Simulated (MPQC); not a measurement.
**BNH3 (SMILES B[NH]) at 6 levels**

Aim: a comparison of 6 runs (UHF/STO-3G, UHF/3-21G, UHF/def2-SVP, UHF/pcseg-1, USVWN5/6-31+G*, UPBE0/def2-SVP) of BNH3. 

The results are computed with MPQC 2.3.1.

## 1. Starting point

The species is BNH3 (5 atoms), meant as a doublet with charge 0. SMILES: `B[NH]`. The coordinates come from a PBE0-D4/def2-TZVP relaxation.

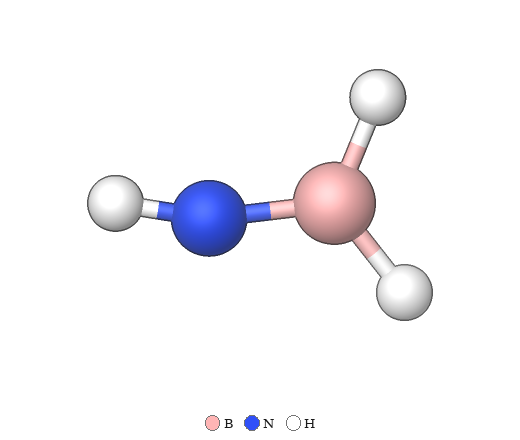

The structure, seen from a chosen angle (boron pink, nitrogen blue, hydrogen white).

## 2. Energy and gradient at UHF/STO-3G (run 1)

Input file mol.in:

```
% BH3N
molecule<Molecule>: (
   symmetry = c1
   unit = angstrom
   { atoms geometry } = {
      B  [ -0.310800    -0.370100    -0.091600 ]
      N  [ 0.531200     0.655200    -0.019800 ]
      H  [ -0.414800    -1.107400     0.862500 ]
      H  [ -0.964100    -0.573100    -1.081900 ]
      H  [ 1.208400     1.321700     0.289300 ]
   }
)
basis<GaussianBasisSet>: (
   name = "STO-3G"
   molecule = $:molecule
   basisdir = "."
   puream = yes
)
mpqc: (
   checkpoint = no
   savestate = no
   restart = no
   do_energy = yes
   do_gradient = yes
   optimize = no
   mole<UHF>: (
      molecule = $:molecule
      basis = $:basis
      total_charge = 0
      multiplicity = 2
      memory = 1000000000
      print_evals = yes
      print_npa = yes
      maxiter = 120
      value_accuracy = 1e-08
      guess_wavefunction<UHF>: (
         molecule = $:molecule
         total_charge = 0
         multiplicity = 2
         memory = 1000000000
         value_accuracy = 1e-3
         basis<GaussianBasisSet>: (
            name = "STO-3G"
            molecule = $:molecule
         )
      )
   )
)
```

The basis set STO-3G is read from a file made from the Basis Set Exchange's data (not shown).

Command:

```sh
$ mpqc mol.in > mol.out
```

Output:

```text
MPQC: Massively Parallel Quantum Chemistry
[...]
      USCF::init: total charge = 0
[...]
      iter     1 energy =  -79.5305641644 delta = 4.32613e-01
[...]
  <S^2>      = 0.779272
  total scf energy =  -79.8117339903
[...]
Value of the MolecularEnergy:  -79.8117339903
  Gradient of the MolecularEnergy:
      1    0.0266547401
      2    0.0368918991
      3   -0.0047310472
      4    0.0092144425
      5    0.0028102654
      6    0.0140998748
      7   -0.0023520350
      8   -0.0170594325
      9    0.0221870508
     10   -0.0155124299
     11   -0.0065034683
     12   -0.0208499467
[...]
      symmetry = c1
[...]
      nbasis = 13
[...]
    nalpha = 8
    nbeta = 7
[...]
```

Run time: 0.22 s. Hardware: 1 thread of Intel Xeon Platinum 8259CL at 2.50GHz (Skylake/Cascade Lake), shared host.

## 3. Energy and gradient at UHF/3-21G (run 2)

Edit mol.in of step 2 so:

```diff
@@ -3,9 +3,9 @@
    symmetry = c1
-   unit = angstrom
+   unit = bohr
    { atoms geometry } = {
-      B  [ -0.310800    -0.370100    -0.091600 ]
-      N  [ 0.531200     0.655200    -0.019800 ]
-      H  [ -0.414800    -1.107400     0.862500 ]
-      H  [ -0.964100    -0.573100    -1.081900 ]
-      H  [ 1.208400     1.321700     0.289300 ]
+      B  [ -0.58732688    -0.69938764    -0.17309891 ]
+      N  [ 1.00382252     1.23814856    -0.03741658 ]
+      H  [ -0.78385840    -2.09268271     1.62988878 ]
+      H  [ -1.82188496    -1.08300204    -2.04449469 ]
+      H  [ 2.28354505     2.49765102     0.54669777 ]
    }
@@ -13,3 +13,3 @@
 basis<GaussianBasisSet>: (
-   name = "STO-3G"
+   name = "3-21G"
    molecule = $:molecule
```

The basis set 3-21G is read from a file made from the Basis Set Exchange's data (not shown).

Command:

```sh
$ mpqc -o mol.out mol.in
```

Output:

```text
MPQC: Massively Parallel Quantum Chemistry
[...]
      USCF::init: total charge = 0
[...]
      iter     1 energy =  -79.5305640957 delta = 4.32613e-01
[...]
  <S^2>      = 0.778046
  total scf energy =  -80.3935254694
[...]
Value of the MolecularEnergy:  -80.3935254694
  Gradient of the MolecularEnergy:
      1    0.0298479452
      2    0.0374791835
      3    0.0007657825
      4   -0.0301218766
      5   -0.0363397862
      6   -0.0031449406
      7   -0.0001367561
      8   -0.0034370844
      9    0.0051454834
     10   -0.0036026654
     11   -0.0016055247
     12   -0.0046899560
[...]
      symmetry = c1
[...]
      nbasis = 24
[...]
    nalpha = 8
    nbeta = 7
[...]
```

It took 0.4 s on 1 thread of Intel Xeon Platinum 8259CL at 2.50GHz (Skylake/Cascade Lake), shared host.

Run 3 isn't shown in full; the table further down has it.

## 4. Energy and forces at UHF/pcseg-1 (run 4)

Input file mol.in:

```
molecule<Molecule>: (
  symmetry = c1
  unit = bohr
  { atoms geometry } = {
    B  [ -0.58732688 -0.69938764 -0.17309891 ]
    N  [ 1.00382252 1.23814856 -0.03741658 ]
    H  [ -0.78385840 -2.09268271 1.62988878 ]
    H  [ -1.82188496 -1.08300204 -2.04449469 ]
    H  [ 2.28354505 2.49765102 0.54669777 ]
  }
)
basis<GaussianBasisSet>: (
  name = "pcseg-1"
  molecule = $:molecule
  basisdir = "."
  puream = yes
)
mpqc: (
  checkpoint = no
  savestate = no
  restart = no
  do_energy = yes
  do_gradient = yes
  optimize = no
  mole<UHF>: (
    molecule = $:molecule
    basis = $:basis
    total_charge = 0
    multiplicity = 2
    memory = 1000000000
    print_evals = yes
    print_npa = yes
    maxiter = 120
    value_accuracy = 1e-08
    guess_wavefunction<UHF>: (
      molecule = $:molecule
      total_charge = 0
      multiplicity = 2
      memory = 1000000000
      value_accuracy = 1e-3
      basis<GaussianBasisSet>: (
        name = "MINI (Huzinaga)"
        molecule = $:molecule
      )
    )
  )
)
```

The basis set pcseg-1 is read from a file made from the Basis Set Exchange's data (not shown).

Command:

```sh
$ mpqc -o mol.out mol.in
```

Output:

```text
MPQC: Massively Parallel Quantum Chemistry
[...]
      USCF::init: total charge = 0
[...]
      iter     1 energy =  -80.0153606307 delta = 4.30424e-01
[...]
  <S^2>      = 0.772146
  total scf energy =  -80.8215744516
[...]
Value of the MolecularEnergy:  -80.8215744516
  Gradient of the MolecularEnergy:
      1    0.0218297180
      2    0.0279439783
      3   -0.0002970074
      4   -0.0228790447
      5   -0.0274171555
      6   -0.0026610588
      7   -0.0011678936
      8   -0.0038497648
      9    0.0037316778
     10   -0.0034563911
     11   -0.0024580658
     12   -0.0030521601
[...]
      symmetry = c1
[...]
      nbasis = 43
[...]
    nalpha = 8
    nbeta = 7
[...]
```

It took 2.5 s on 1 thread of Intel Xeon Platinum 8259CL at 2.50GHz (Skylake/Cascade Lake), shared host; peak memory 0.097 GiB.

Run 5 isn't shown in full; the table further down has it.

## 5. Energy and forces at UPBE0/def2-SVP (run 6)

Input file mol.in:

```
% emacs should use -*- KeyVal -*- mode
molecule<Molecule>: (
    symmetry = c1
    unit = angstrom
    { atoms geometry } = {
        B  [ -0.310800      -0.370100      -0.091600 ]
        N  [ 0.531200       0.655200      -0.019800 ]
        H  [ -0.414800      -1.107400       0.862500 ]
        H  [ -0.964100      -0.573100      -1.081900 ]
        H  [ 1.208400       1.321700       0.289300 ]
    }
)
basis<GaussianBasisSet>: (
    name = "def2-SVP"
    molecule = $:molecule
    basisdir = "."
    puream = yes
)
mpqc: (
    checkpoint = no
    savestate = no
    restart = no
    do_energy = yes
    do_gradient = yes
    optimize = no
    mole<UKS>: (
        molecule = $:molecule
        basis = $:basis
        total_charge = 0
        multiplicity = 2
        memory = 1000000000
        print_evals = yes
        print_npa = yes
        maxiter = 120
        value_accuracy = 1e-08
        functional<SumDenFunctional>: (
            a0 = 0.25
            coefs = [ 0.75 1 ]
            funcs: [ <PBEXFunctional>: () <PBECFunctional>: () ]
        )
        integrator<RadialAngularIntegrator>: ( grid = xfine )
        guess_wavefunction<UHF>: (
            molecule = $:molecule
            total_charge = 0
            multiplicity = 2
            memory = 1000000000
            value_accuracy = 1e-3
            basis<GaussianBasisSet>: (
                name = "MINI (Huzinaga)"
                molecule = $:molecule
            )
        )
    )
)
```

The basis set def2-SVP is read from a file made from the Basis Set Exchange's data (not shown).

Command:

```sh
$ mpqc -o mol.out mol.in
```

Output:

```text
MPQC: Massively Parallel Quantum Chemistry
[...]
      USCF::init: total charge = 0
[...]
      iter     1 energy =  -80.0153606025 delta = 4.30424e-01
[...]
  Integrated electron density error = -0.001208374111
  iter     1 energy =  -80.9785573781 delta = 1.13836e-01
  Integrated electron density error = -0.001030239222
  iter     2 energy =  -81.1736219091 delta = 2.77206e-02
[...]
  Integrated electron density error = -0.000000254678
  iter    21 energy =  -81.1836668479 delta = 3.61601e-08
  Integrated electron density error = -0.000000254678
  iter    22 energy =  -81.1836668479 delta = 3.06251e-08
  Integrated electron density error = -0.000000254677
  iter    23 energy =  -81.1836668479 delta = 1.36404e-08
[...]
  <S^2>      = 0.759116
  total scf energy =  -81.1836668479
[...]
  Integrated electron density error = -0.000000258341
  Total Gradient:
[...]
Value of the MolecularEnergy:  -81.1836668479
  Gradient of the MolecularEnergy:
      1   -0.0005101021
      2   -0.0008537598
      3    0.0003158949
      4    0.0001110028
      5   -0.0001381766
      6    0.0004363410
      7    0.0007849153
      8    0.0038392286
      9   -0.0044772095
     10    0.0035090478
     11    0.0013464697
     12    0.0049205556
[...]
        symmetry = c1
[...]
        nbasis = 43
[...]
      nalpha = 8
      nbeta = 7
[...]
```

Wall time 47 s (1 thread of Intel Xeon Platinum 8259CL at 2.50GHz (Skylake/Cascade Lake), shared host); peak memory 0.093 GiB.

## 6. Overview of the runs

```tsv
run	level	starting guess	integration grid	energy (Eh)	⟨S²⟩	largest force (eV/Å)	wall time
1	UHF/STO-3G	STO-3G	–	-79.811734	0.779	2.353	0.22 s
2	UHF/3-21G	STO-3G	–	-80.393525	0.778	2.464	0.4 s
3	UHF/def2-SVP	MINI (Huzinaga)	–	-80.781159	0.774	1.891	2.4 s
4	UHF/pcseg-1	MINI (Huzinaga)	–	-80.821574	0.772	1.841	2.5 s
5	USVWN5/6-31+G* (spherical functions)	STO-3G	xfine	-80.583518	0.754	1.077	23 s
6	UPBE0/def2-SVP	MINI (Huzinaga)	xfine	-81.183667	0.759	0.318	47 s
```

## 7. Outcome

| quantity | value |
| --- | --- |
| run 6: total energy | -81.18367 Eh |
| run 6: ⟨S²⟩ | 0.759 |
| run 6: largest force on an atom | 0.318 eV/Å |

Totals of different functionals can't be ranked against each other. In run 1 the basis is minimal, so the values are rough. All runs together took 76 s, the longest 47 s.
